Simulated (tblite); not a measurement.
# CH2BFOS (SMILES FB1OCS1): levels of theory compared

Aim: a comparison of 3 runs (GFN2-xTB, GFN1-xTB, IPEA1-xTB) of CH2BFOS. 

The calculation is run with tblite 0.8.0.

36 further runs of the same task are left out: 36 set aside as unsound or not needed.

**1. The molecule**

The species is CH2BFOS (7 atoms), meant as a singlet with charge 0. As SMILES, `FB1OCS1`. One bond was lengthened or shortened from a relaxed shape.

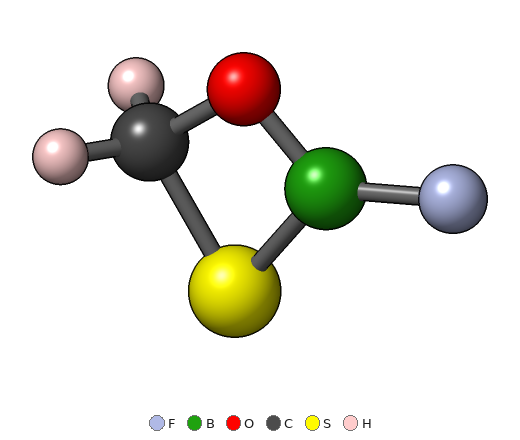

Viewed from a chosen angle; fluorine light blue, boron green, oxygen red, carbon dark grey, sulfur yellow, hydrogen pink.

**2. Energy and forces at GFN2-xTB (run 1)**

File input.xyz:

```xyz
7

F     -0.986229    -2.443756     0.374234
B     -0.462400    -1.064980     0.060160
O      0.192030    -0.232220     0.911570
C      0.372190     0.826120    -0.006520
S     -0.463830    -0.009180    -1.410920
H     -0.147840     1.728800     0.313220
H      1.427750     1.015350    -0.200770
```

File script.py:

```python
import json
import numpy as np
from ase.io import read
from tblite.ase import TBLite
from ase.units import kcal, mol as mol_
from ase.units import Debye

system = read("input.xyz")
start = system.get_positions()

system.calc = TBLite(
    method="GFN2-xTB",
    charge=0,
    multiplicity=1,
    accuracy=0.1,
    spin_polarization=1.0,
    verbosity=0,
)
print(f"E: {system.get_potential_energy() / (kcal / mol_):.6f} kcal/mol")
print(f"Dipole: {np.linalg.norm(system.get_dipole_moment()) / Debye:.4f} D")
for a, q in zip(system, system.get_charges()):
    print(f"{a.symbol}{a.index + 1} {q:+.4f}")
print("Forces (eV/angstrom):")
for a, F in zip(system, system.get_forces()):
    print(f"{a.symbol:<2} {F[0]:11.6f} {F[1]:11.6f} {F[2]:11.6f}")
json.dump(dict(energy=system.get_potential_energy(), forces=system.get_forces().tolist(), dipole=system.get_dipole_moment().tolist(), charges=system.get_charges().tolist(),
               symbols=system.get_chemical_symbols(), start=start.tolist(), final=system.positions.tolist()), open("results.json", "w"))
```

Started as:

```bash
python script.py
```

Output:

```text
E: -10354.606189 kcal/mol
Dipole: 3.2496 D
F1 -0.3113
B2 +0.5211
O3 -0.3135
C4 +0.1093
S5 -0.1686
H6 +0.0815
H7 +0.0815
Forces (eV/angstrom):
F     1.385692    3.589907   -0.754976
B    -1.043586   -2.758725    0.655499
O    -0.208361   -0.400402   -0.088981
C    -0.053721   -0.127460    0.003762
S    -0.071091   -0.274315    0.162286
H    -0.005673   -0.012686    0.010871
H    -0.003258   -0.016318    0.011540
```

Run time: 0.83 s. Hardware: 1 thread of Intel Xeon at 2.70GHz, shared host.

**3. Energy and gradient at GFN1-xTB (run 2)**

File script.py:

```python
import json
import numpy as np
from tblite.interface import Calculator

symbols = ["F", "B", "O", "C", "S", "H", "H"]
numbers = np.array([9, 5, 8, 6, 16, 1, 1])
positions = np.array([  # bohr
    [-1.863703, -4.618030, 0.707200],
    [-0.873809, -2.012521, 0.113686],
    [0.362884, -0.438832, 1.722618],
    [0.703337, 1.561141, -0.012321],
    [-0.876512, -0.017348, -2.666252],
    [-0.279377, 3.266959, 0.591900],
    [2.698056, 1.918733, -0.379400],
])

calc = Calculator("GFN1-xTB", numbers, positions, charge=0, uhf=0)
calc.set("verbosity", 0)
calc.set("accuracy", 0.1)
result = calc.singlepoint()

print(f"total energy: {result.get('energy'):.8f} Eh")
eps = np.atleast_2d(result.get("orbital-energies")) * 27.211386
occ = np.atleast_2d(result.get("orbital-occupations"))
filled = occ.sum(axis=0) if eps.shape[0] == 1 else occ[0]
homo = np.nonzero(filled > 0.5)[0].max()
print(f"HOMO {eps[0, homo]:.4f} eV")
if homo + 1 < eps.shape[1]:
    print(f"LUMO {eps[0, homo + 1]:.4f} eV, gap {eps[0, homo + 1] - eps[0, homo]:.4f} eV")
mu = result.get("dipole") * 2.541746
print(f"|mu|: {np.linalg.norm(mu):.4f} D, components " + " ".join(f"{c:.4f}" for c in mu))
q = result.get("charges")
g = result.get("gradient")
print("atom     charge      dE/dx        dE/dy        dE/dz   (Eh/bohr)")
for i, s in enumerate(symbols):
    print(f"{s:<2}{i + 1:<3} {q[i]:9.4f} {g[i, 0]:12.7f} {g[i, 1]:12.7f} {g[i, 2]:12.7f}")
print(f"gradient norm {np.linalg.norm(g):.6f} Eh/bohr")
out = {k: np.asarray(result.get(k)).tolist() for k in ("energy", "gradient", "charges", "dipole", "orbital-energies", "orbital-occupations")}
out.update(symbols=symbols, positions=(positions * 0.529177210903).tolist())
json.dump(out, open("results.json", "w"))
```

Started as:

```bash
python script.py
```

Output:

```text
total energy: -18.20754082 Eh
HOMO -12.0847 eV
LUMO -6.5606 eV, gap 5.5241 eV
|mu|: 3.4516 D, components 1.1048 3.1246 -0.9643
atom     charge      dE/dx        dE/dy        dE/dz   (Eh/bohr)
F 1     -0.3404   -0.0276384   -0.0713387    0.0146920
B 2      0.6138    0.0265366    0.0587797   -0.0007403
O 3     -0.4462   -0.0014407    0.0059312   -0.0125316
C 4      0.2416    0.0030108    0.0000989    0.0092644
S 5     -0.1634    0.0008821    0.0075488   -0.0077631
H 6      0.0474   -0.0001176   -0.0007899   -0.0016263
H 7      0.0473   -0.0012328   -0.0002300   -0.0012951
gradient norm 0.103162 Eh/bohr
```

Wall time 0.15 s (1 thread of Intel Xeon at 2.70GHz, shared host).

**4. Energy and gradient at IPEA1-xTB (run 3)**

File run.py:

```python
"""IPEA1-xTB energy and gradient"""
import json
import numpy as np
from tblite.interface import Calculator

symbols = ["F", "B", "O", "C", "S", "H", "H"]
numbers = np.array([9, 5, 8, 6, 16, 1, 1])
positions = np.array([  # bohr
    [-1.863703, -4.618030, 0.707200],
    [-0.873809, -2.012521, 0.113686],
    [0.362884, -0.438832, 1.722618],
    [0.703337, 1.561141, -0.012321],
    [-0.876512, -0.017348, -2.666252],
    [-0.279377, 3.266959, 0.591900],
    [2.698056, 1.918733, -0.379400],
])

calc = Calculator("IPEA1-xTB", numbers, positions, charge=0, uhf=0)
calc.set("accuracy", 0.1)
calc.add("spin-polarization", 1.0)
result = calc.singlepoint()

print(f"Total energy: {result.get('energy') * 627.5095:.8f} kcal/mol")
eps = np.atleast_2d(result.get("orbital-energies")) * 27.211386
occ = np.atleast_2d(result.get("orbital-occupations"))
filled = occ.sum(axis=0) if eps.shape[0] == 1 else occ[0]
homo = np.nonzero(filled > 0.5)[0].max()
print(f"HOMO {eps[0, homo]:.4f} eV")
if homo + 1 < eps.shape[1]:
    print(f"LUMO {eps[0, homo + 1]:.4f} eV, gap {eps[0, homo + 1] - eps[0, homo]:.4f} eV")
mu = result.get("dipole") * 2.541746
print(f"|mu|: {np.linalg.norm(mu):.4f} D, components " + " ".join(f"{c:.4f}" for c in mu))
q = result.get("charges")
g = result.get("gradient")
print("atom     charge      dE/dx        dE/dy        dE/dz   (Eh/bohr)")
for i, s in enumerate(symbols):
    print(f"{s:<2}{i + 1:<3} {q[i]:9.4f} {g[i, 0]:12.7f} {g[i, 1]:12.7f} {g[i, 2]:12.7f}")
print(f"gradient norm {np.linalg.norm(g):.6f} Eh/bohr")
out = {k: np.asarray(result.get(k)).tolist() for k in ("energy", "gradient", "charges", "dipole", "orbital-energies", "orbital-occupations")}
out.update(symbols=symbols, positions=(positions * 0.529177210903).tolist())
json.dump(out, open("results.json", "w"))
```

Started as:

```bash
python run.py
```

Output:

```text
------------------------------------------------------------
  cycle        total energy    energy error   density error
------------------------------------------------------------
      1     -18.81292279150  -1.8930966E+01   3.5840133E-01
      2     -18.99409131171  -1.8116852E-01   2.4406679E-01
      3     -19.06308253422  -6.8991223E-02   1.3190405E-01
      4     -19.08851947225  -2.5436938E-02   2.2427324E-02
      5     -19.09163949583  -3.1200236E-03   5.7240121E-03
      6     -19.09186086939  -2.2137356E-04   1.9256759E-03
      7     -19.09188555669  -2.4687301E-05   5.3847492E-04
      8     -19.09188587252  -3.1582915E-07   1.8091512E-04
      9     -19.09188596384  -9.1320555E-08   1.3493514E-04
     10     -19.09188606889  -1.0504771E-07   1.9658457E-06
     11     -19.09188606891  -2.0705215E-11   4.1466943E-07
------------------------------------------------------------

 total:                                   0.014 sec
Total energy: -11980.33988116 kcal/mol
HOMO -12.5401 eV
LUMO -7.7261 eV, gap 4.8140 eV
|mu|: 4.3432 D, components 1.6986 3.9834 -0.3334
atom     charge      dE/dx        dE/dy        dE/dz   (Eh/bohr)
F 1     -0.2179   -0.0372067   -0.0955731    0.0191142
B 2      0.2050    0.0272780    0.0765930   -0.0233360
O 3     -0.1944    0.0115545    0.0210395    0.0063516
C 4      0.0929   -0.0044274   -0.0117872    0.0030584
S 5     -0.0714    0.0002377    0.0051857   -0.0064659
H 6      0.0929    0.0003608    0.0026542    0.0009564
H 7      0.0929    0.0022031    0.0018879    0.0003213
gradient norm 0.137509 Eh/bohr
```

Run time: 0.29 s. Hardware: 1 thread of Intel Xeon at 2.70GHz, shared host.

**5. The series**

```
run      level  spin polarization  energy (Eh)  dipole moment (D)  largest force (eV/Å)  wall time
  1   GFN2-xTB                  1   -16.501115               3.25                 3.921     0.83 s
  2   GFN1-xTB                  –   -18.207541               3.45                 4.006     0.15 s
  3  IPEA1-xTB                  1   -19.091886               4.34                 5.365     0.29 s
```

**6. What came out**

| quantity | value |
| --- | --- |
| run 3: total energy | -19.09189 Eh |
| run 3: dipole moment | 4.34 D |
| run 3: HOMO energy | -12.54 eV |
| run 3: LUMO energy | -7.73 eV |
| run 3: HOMO–LUMO gap | 4.81 eV |
| run 3: largest force on an atom | 5.365 eV/Å |

In words: The dipole moment (its size) runs from 3.25 D (GFN2-xTB) to 4.34 D (IPEA1-xTB). Force-field and semi-empirical energies have zeros of their own, so their totals don't compare. All runs together took 1.3 s, the longest 0.83 s.
